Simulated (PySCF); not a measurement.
C3H8O2Si: geometry relaxation

System: C3H8O2Si.
Method: PBE0-D3(BJ)/def2-SVP geometry optimisation, gas phase (PySCF 2.14.0).

It belongs to a series of runs on one base structure; here: H on C replaced by CH3.

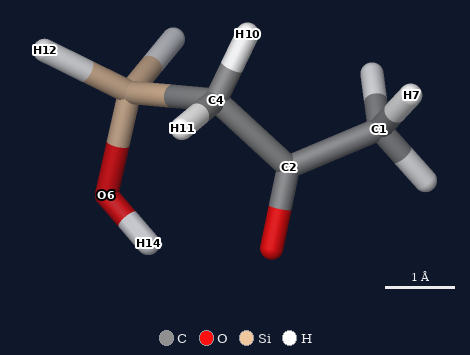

*The input geometry (stick view, seen at a tilt; atoms are numbered from 1 in the order of the input).*

**The input**
```
{"job": {"xc": "PBE0", "basis": "def2-SVP", "d3": "d3bj", "grid": 1, "shake": 0.01, "kind": "geom"}, "charge": 0, "multiplicity": 1}
C     -1.950140     0.061290    -0.396960
C     -0.592580    -0.480610    -0.600060
O     -0.392870    -1.676750    -0.612040
C      0.544310     0.514660    -0.691140
Si     1.510370     0.324190     0.941910
O      1.738430    -1.241300     1.195070
H     -2.228290     0.714980    -1.247040
H     -2.681040    -0.710830    -0.307600
H     -1.980980     0.707790     0.515850
H      0.146670     1.519250    -0.839920
H      1.179680     0.233070    -1.484420
H      2.823560     0.957280     0.794060
H      0.690580     0.923860     2.025710
H      1.185150    -1.861950     0.698830
```

The first line tells a small driver script what to run in PySCF; the rest is the geometry in Å.

Launch command:
```bash
OMP_NUM_THREADS=1 python <driver script> task.json out
```

**Output**
```
step   0  E = -558.40684038  max force = 0.037445
step   1  E = -558.41324866  max force = 0.006845
step   2  E = -558.41365776  max force = 0.001587
step   3  E = -558.41375406  max force = 0.001323
step   4  E = -558.41377665  max force = 0.002426
step   5  E = -558.41384584  max force = 0.001097
step   6  E = -558.41390969  max force = 0.001199
step   7  E = -558.41395015  max force = 0.001502
step   8  E = -558.41396631  max force = 0.000874
step   9  E = -558.41397094  max force = 0.000273
optimisation converged
```

**Trajectory as extended XYZ (Å, eV, eV/Å), 10 frames, from step=0 to step=9**
```
14
Properties=species:S:1:pos:R:3:forces:R:3 step=0 energy=-15195.02409
C    -1.9501    0.0613   -0.3970   -0.2501   1.6794   0.1032
C    -0.5926   -0.4806   -0.6001    0.6625   0.1584   0.0083
O    -0.3929   -1.6767   -0.6120    0.2490  -0.4338  -0.0309
C     0.5443    0.5147   -0.6911   -1.5518  -0.1591   1.4280
Si    1.5104    0.3242    0.9419   -0.4421   1.2729  -0.5266
O     1.7384   -1.2413    1.1951    0.3363  -1.9255   0.3226
H    -2.2283    0.7150   -1.2470    0.0589  -0.0456   0.1675
H    -2.6810   -0.7108   -0.3076   -0.6589  -0.9157   0.1417
H    -1.9810    0.7078    0.5159    0.0769  -0.2834  -0.4284
H     0.1467    1.5192   -0.8399    0.1243   0.3657  -0.0513
H     1.1797    0.2331   -1.4844    1.1348  -0.4340  -1.2897
H     2.8236    0.9573    0.7941    0.3573   0.4141   0.0934
H     0.6906    0.9239    2.0257   -0.0164   0.2359   0.1383
H     1.1851   -1.8619    0.6988   -0.0806   0.0706  -0.0762
14
Properties=species:S:1:pos:R:3:forces:R:3 step=1 energy=-15195.19847
C    -2.0298    0.0982   -0.4310   -0.0280  -0.2269   0.0002
C    -0.6466   -0.4869   -0.5340   -0.0723   0.0446   0.0414
O    -0.4551   -1.6883   -0.5004    0.0117   0.0200   0.0524
C     0.5017    0.4735   -0.6263    0.3053  -0.1250  -0.3520
Si    1.5751    0.3069    0.9359   -0.0973  -0.0597   0.1119
O     1.8099   -1.3198    1.1552    0.0674   0.1355  -0.0104
H    -2.2669    0.6391   -1.3568   -0.0306   0.0953  -0.0971
H    -2.7702   -0.7016   -0.2770    0.1020   0.0967   0.0307
H    -2.0733    0.8310    0.3905    0.0006  -0.0228   0.0063
H     0.1824    1.5110   -0.7880   -0.0083   0.0790  -0.0263
H     1.1574    0.1577   -1.4715   -0.2381   0.1072   0.3093
H     2.8620    1.0431    0.7838    0.0305  -0.0867  -0.0952
H     0.8437    0.9490    2.0719   -0.0380  -0.0615   0.0353
H     1.1790   -1.8424    0.6297   -0.0049   0.0043  -0.0066
14
Properties=species:S:1:pos:R:3:forces:R:3 step=2 energy=-15195.20960
C    -2.0362    0.0958   -0.4446    0.0039  -0.0221  -0.0797
C    -0.6485   -0.4775   -0.5209   -0.0699   0.0529   0.0194
O    -0.4533   -1.6768   -0.4549    0.0321  -0.0479   0.0197
C     0.4997    0.4826   -0.6213    0.0358   0.0114  -0.0816
Si    1.5726    0.3052    0.9409    0.0072  -0.0175   0.0706
O     1.8259   -1.3182    1.1431    0.0477   0.0498  -0.0045
H    -2.2752    0.6210   -1.3839    0.0044   0.0090   0.0213
H    -2.7662   -0.7048   -0.2725    0.0124   0.0068   0.0116
H    -2.0902    0.8423    0.3633   -0.0044   0.0049   0.0092
H     0.1836    1.5225   -0.7899    0.0066  -0.0044  -0.0023
H     1.1502    0.1632   -1.4551   -0.0368   0.0133   0.0554
H     2.8634    1.0283    0.7643    0.0091  -0.0137  -0.0395
H     0.8497    0.9281    2.0943   -0.0181  -0.0403  -0.0075
H     1.1937   -1.8413    0.6193   -0.0300  -0.0022   0.0077
14
Properties=species:S:1:pos:R:3:forces:R:3 step=3 energy=-15195.21222
C    -2.0433    0.0962   -0.4602    0.0028  -0.0205  -0.0238
C    -0.6547   -0.4757   -0.5085    0.0575   0.0394  -0.0268
O    -0.4508   -1.6732   -0.4246   -0.0579  -0.0094   0.0270
C     0.4932    0.4854   -0.6116   -0.0542   0.0434   0.0680
Si    1.5779    0.3042    0.9449    0.0263   0.0157  -0.0093
O     1.8505   -1.3158    1.1361    0.0186  -0.0233  -0.0175
H    -2.2718    0.6131   -1.4066    0.0127  -0.0104   0.0165
H    -2.7728   -0.7028   -0.2848   -0.0245  -0.0144  -0.0018
H    -2.1086    0.8513    0.3395    0.0012  -0.0024   0.0017
H     0.1767    1.5251   -0.7819    0.0147  -0.0065   0.0036
H     1.1409    0.1658   -1.4422    0.0370  -0.0241  -0.0523
H     2.8635    1.0302    0.7419   -0.0067   0.0114   0.0052
H     0.8620    0.9080    2.1116   -0.0109  -0.0055  -0.0069
H     1.2066   -1.8414    0.6284   -0.0166   0.0066   0.0165
14
Properties=species:S:1:pos:R:3:forces:R:3 step=4 energy=-15195.21284
C    -2.0522    0.0923   -0.4767    0.0136   0.1079   0.0090
C    -0.6593   -0.4682   -0.4958   -0.0550  -0.0676  -0.0153
O    -0.4676   -1.6663   -0.3887    0.1028   0.0177   0.0214
C     0.4916    0.4908   -0.6004   -0.0920  -0.0138   0.1248
Si    1.5887    0.3041    0.9484    0.0173   0.0258  -0.0543
O     1.8736   -1.3145    1.1268    0.0039  -0.0607  -0.0302
H    -2.2690    0.5986   -1.4308   -0.0025   0.0004  -0.0030
H    -2.7791   -0.7092   -0.3015   -0.0036  -0.0193  -0.0138
H    -2.1347    0.8556    0.3139   -0.0092   0.0047  -0.0043
H     0.1788    1.5312   -0.7718    0.0031  -0.0087   0.0009
H     1.1369    0.1684   -1.4305    0.0498  -0.0318  -0.0894
H     2.8687    1.0346    0.7254   -0.0134   0.0207   0.0359
H     0.8789    0.8918    2.1259   -0.0026   0.0205  -0.0025
H     1.2139   -1.8387    0.6378   -0.0122   0.0041   0.0210
14
Properties=species:S:1:pos:R:3:forces:R:3 step=5 energy=-15195.21472
C    -2.0532    0.0928   -0.4841   -0.0023   0.0356   0.0086
C    -0.6606   -0.4692   -0.4864   -0.0014  -0.0247   0.0051
O    -0.4614   -1.6646   -0.3636    0.0051   0.0064   0.0031
C     0.4879    0.4911   -0.5939   -0.0323  -0.0052   0.0564
Si    1.5924    0.3035    0.9483    0.0063  -0.0074  -0.0381
O     1.8813   -1.3161    1.1168    0.0380  -0.0214  -0.0049
H    -2.2601    0.5917   -1.4442   -0.0016  -0.0005  -0.0070
H    -2.7827   -0.7073   -0.3101   -0.0026  -0.0062  -0.0130
H    -2.1433    0.8625    0.2995    0.0001  -0.0032  -0.0029
H     0.1742    1.5310   -0.7655    0.0024  -0.0033  -0.0044
H     1.1318    0.1678   -1.4273    0.0138  -0.0084  -0.0464
H     2.8678    1.0410    0.7240   -0.0065   0.0135   0.0347
H     0.8834    0.8840    2.1301    0.0009   0.0215   0.0001
H     1.2116   -1.8377    0.6387   -0.0199   0.0033   0.0085
14
Properties=species:S:1:pos:R:3:forces:R:3 step=6 energy=-15195.21645
C    -2.0592    0.0964   -0.5022   -0.0178  -0.0336   0.0014
C    -0.6690   -0.4718   -0.4699    0.0392  -0.0112   0.0071
O    -0.4696   -1.6647   -0.3250   -0.0478   0.0266   0.0066
C     0.4804    0.4865   -0.5803    0.0616  -0.0062  -0.0061
Si    1.6025    0.3014    0.9498   -0.0321  -0.0033  -0.0259
O     1.9135   -1.3163    1.1053    0.0146  -0.0118  -0.0163
H    -2.2425    0.5872   -1.4714    0.0033  -0.0035  -0.0007
H    -2.7959   -0.6996   -0.3385   -0.0023   0.0073  -0.0064
H    -2.1635    0.8736    0.2720    0.0046  -0.0065   0.0021
H     0.1653    1.5257   -0.7523    0.0082   0.0082  -0.0048
H     1.1185    0.1633   -1.4217   -0.0333   0.0152   0.0106
H     2.8661    1.0577    0.7251    0.0050   0.0030   0.0196
H     0.8955    0.8701    2.1393    0.0012   0.0088  -0.0006
H     1.2273   -1.8391    0.6519   -0.0044   0.0069   0.0133
14
Properties=species:S:1:pos:R:3:forces:R:3 step=7 energy=-15195.21756
C    -2.0655    0.0969   -0.5237   -0.0105  -0.0330  -0.0009
C    -0.6754   -0.4681   -0.4490    0.0124  -0.0029   0.0110
O    -0.4799   -1.6570   -0.2703   -0.0403   0.0110  -0.0020
C     0.4764    0.4873   -0.5660    0.0772  -0.0067  -0.0400
Si    1.6133    0.2987    0.9510   -0.0287  -0.0139  -0.0040
O     1.9409   -1.3183    1.0870    0.0165   0.0105  -0.0042
H    -2.2248    0.5733   -1.5041    0.0015   0.0023  -0.0026
H    -2.8055   -0.6979   -0.3674    0.0035   0.0092  -0.0009
H    -2.1900    0.8849    0.2364    0.0034  -0.0046   0.0032
H     0.1635    1.5269   -0.7397   -0.0011   0.0072  -0.0022
H     1.1047    0.1616   -1.4148   -0.0406   0.0199   0.0252
H     2.8689    1.0682    0.7275    0.0082  -0.0053   0.0100
H     0.9099    0.8528    2.1499   -0.0008   0.0036   0.0001
H     1.2328   -1.8386    0.6653   -0.0007   0.0026   0.0073
14
Properties=species:S:1:pos:R:3:forces:R:3 step=8 energy=-15195.21800
C    -2.0687    0.1000   -0.5369   -0.0011  -0.0123  -0.0063
C    -0.6801   -0.4653   -0.4388   -0.0054  -0.0047   0.0101
O    -0.4914   -1.6521   -0.2415   -0.0067   0.0067   0.0001
C     0.4760    0.4862   -0.5598    0.0449  -0.0041  -0.0300
Si    1.6180    0.2950    0.9522   -0.0141  -0.0019   0.0050
O     1.9590   -1.3203    1.0791   -0.0045   0.0069  -0.0063
H    -2.2137    0.5705   -1.5224    0.0002   0.0044   0.0003
H    -2.8113   -0.6931   -0.3860    0.0019   0.0041   0.0020
H    -2.2029    0.8925    0.2167    0.0009  -0.0011   0.0026
H     0.1649    1.5264   -0.7341   -0.0024   0.0036   0.0037
H     1.0957    0.1595   -1.4138   -0.0193   0.0085   0.0129
H     2.8705    1.0716    0.7356    0.0048  -0.0069  -0.0001
H     0.9131    0.8412    2.1544   -0.0047  -0.0039  -0.0014
H     1.2402   -1.8419    0.6775    0.0055   0.0006   0.0073
14
Properties=species:S:1:pos:R:3:forces:R:3 step=9 energy=-15195.21812
C    -2.0678    0.1031   -0.5395    0.0037   0.0026  -0.0053
C    -0.6800   -0.4636   -0.4388   -0.0101   0.0007   0.0028
O    -0.4945   -1.6501   -0.2379    0.0066  -0.0016   0.0020
C     0.4788    0.4856   -0.5614    0.0071  -0.0004  -0.0140
Si    1.6167    0.2923    0.9528    0.0016   0.0016   0.0082
O     1.9592   -1.3226    1.0797   -0.0041   0.0041  -0.0030
H    -2.2110    0.5747   -1.5248    0.0004   0.0036   0.0017
H    -2.8114   -0.6891   -0.3896    0.0003   0.0003   0.0012
H    -2.2020    0.8950    0.2148   -0.0007   0.0008   0.0015
H     0.1690    1.5265   -0.7350   -0.0020  -0.0003   0.0054
H     1.0952    0.1586   -1.4165    0.0001  -0.0016   0.0002
H     2.8712    1.0678    0.7431    0.0008  -0.0045  -0.0022
H     0.9069    0.8373    2.1527   -0.0054  -0.0040  -0.0016
H     1.2391   -1.8452    0.6825    0.0019  -0.0013   0.0033
```

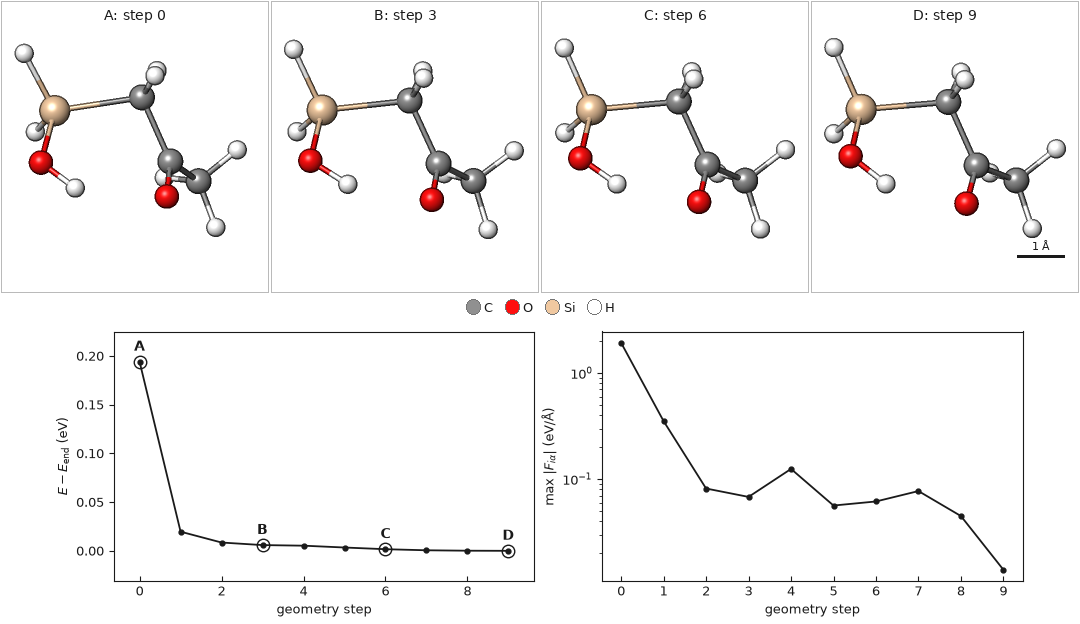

*Frames of the relaxation (ball-and-stick view, seen at a tilt) above the curves, on which the letters mark them (steps are counted from 0).*

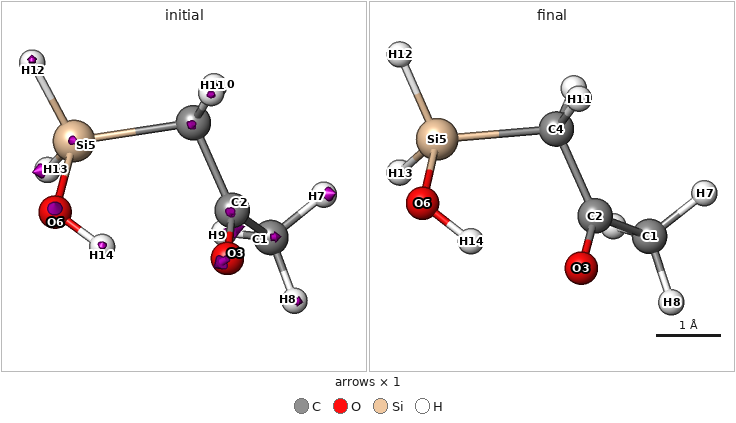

*Before (left) and after (right) the relaxation, at one scale (ball-and-stick view, seen at a tilt). The pink arrows give the displacements, at true length.*

Over 9 geometry steps the energy falls by 0.194 eV. Largest force component: 1.9 eV/Å at the start, 0.014 eV/Å at the end. The atom that moves furthest after the best rigid fit is H9 (0.38 Å). By element the largest moves are H 0.38 Å, O 0.34 Å, C 0.17 Å, Si 0.12 Å. Among the contacts that change: Si5–O6 1.602 → 1.656 Å, C4–H11 1.055 → 1.104 Å, C1–H8 1.067 → 1.097 Å, C1–C2 1.476 → 1.502 Å. Among the angles that change: Si5–O6–H14 117.6° → 109.8°, H12–Si5–H13 113.2° → 108.8°, C2–C4–Si5 105.3° → 109.4°. (Atoms are counted from 1 in the order of the input.)

**Results in brief**

```json
{"quantity": "outcome", "value": "converged"}
{"quantity": "total energy", "value": "−558.413971 hartree"}
{"quantity": "dipole moment", "value": "3.72 D"}
{"quantity": "point group", "value": "C1"}
{"quantity": "hardware", "value": "1 CPU thread, shared host"}
{"quantity": "wall time", "value": "70 s"}
{"quantity": "peak memory", "value": "0.54 GiB"}
```

Hardware: one thread of Arm Neoverse V1. The machine was shared with other jobs.
